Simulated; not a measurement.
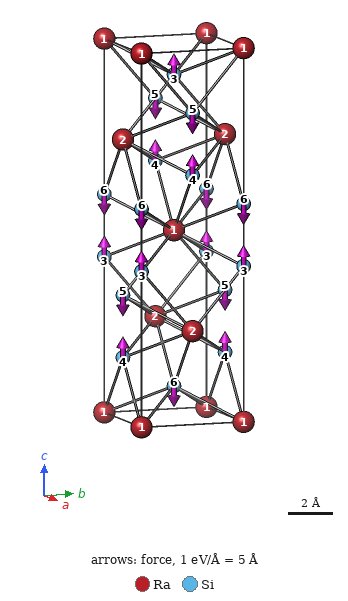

Starting geometry of solid RaSi$_{2}$ (built on the ThSi2 type) (coarse preliminary run) with the computed forces as purple arrows. A ball-and-stick model of the conventional cell (2 times the calculation's cell), seen slightly off an axis. Lengths and directions refer to the drawn axes.

The calculation used an electronic-structure code, DFT PBEsol, scalar-relativistic, plane waves, PAW.

The input:
```yaml
crystal:
  lattice:
    - [-2.5016492599, 2.5016492599, 8.6981726326]
    - [2.5016492599, -2.5016492599, 8.6981726326]
    - [2.5016492599, 2.5016492599, -8.6981726326]
  atoms:
    - { symbol: Ra, position: [0.0, 0.0, 0.0] }
    - { symbol: Ra, position: [0.75, 0.25, 0.5] }
    - { symbol: Si, position: [0.4165, 0.4165, 0.0] }
    - { symbol: Si, position: [0.1665, 0.6665, 0.5] }
    - { symbol: Si, position: [0.3335, 0.8335, 0.5] }
    - { symbol: Si, position: [0.5835, 0.5835, 0.0] }
basis:
  ecutwfc: 600
  ecutrho_ratio: 5
kpoints:
  mp_grid: { grid: [6, 6, 6] }
hamiltonian:
  xc: pbesol
scf:
  occupations: { method: gaussian, width: 0.05 }
output:
  forces: true
  stress: true
  eigenvalues: true
relax:
  f_tol: 0.04
  max_steps: 40
  cell: { stress_tol: 0.4, fix: [volume] }
```

Run as
```bash
dft run input.yaml --threads 4 --pin off --max-ram 8192MiB --backend cpu --events-out ev --progress --plain --runs-dir out
```

Question: Is this structure relaxed? If not, where do the atoms go?

Answer: It isn't relaxed: the largest force vector, on Si atoms, is 0.20 eV/Å. The atoms end up moving mostly along the starting forces (cosine between the two patterns 1.00). The largest moves relative to the cell, 0.11 Å, are those of Si3, Si4, Si5 and Si6. Si4 goes along +c. Ra stays in place. The drawn cell changes at constant volume: a = b 5.003 → 5.302 Å (+6.0 %), c 17.396 → 15.490 Å (−11.0 %). Among the contacts that change: Si3–Si6 2.905 → 2.359 Å, Ra1–Si3 3.824 → 3.930 Å, Ra1–Si4 3.827 → 3.779 Å. Bond angles that change, for instance: Ra1–Si6–Ra1 135.4° → 145.1°, Ra2–Si6–Ra2 81.6° → 89.1°, Ra1–Si6–Ra2 81.9° → 75.0°. The space group stays I4_1/amd (No. 141). The energy falls by 0.752 eV per cell of the calculation in 5 accepted moves (8 points after the start). Largest force component: 0.2 eV/Å at the start, 0.001 eV/Å at the end. Pressure: −7.87 GPa at the start and −6.92 GPa at the end. The line search rejected the trial steps at points 3, 5 of the run, counted from 0. At 1 point the geometry stayed and the basis and grid were re-selected for the new cell (energy shift of less than 0.05 meV per cell of the calculation at most each time). Cost: 69 s on 4 threads of Arm Neoverse V1 (shared host), peak memory 1.2 GiB.
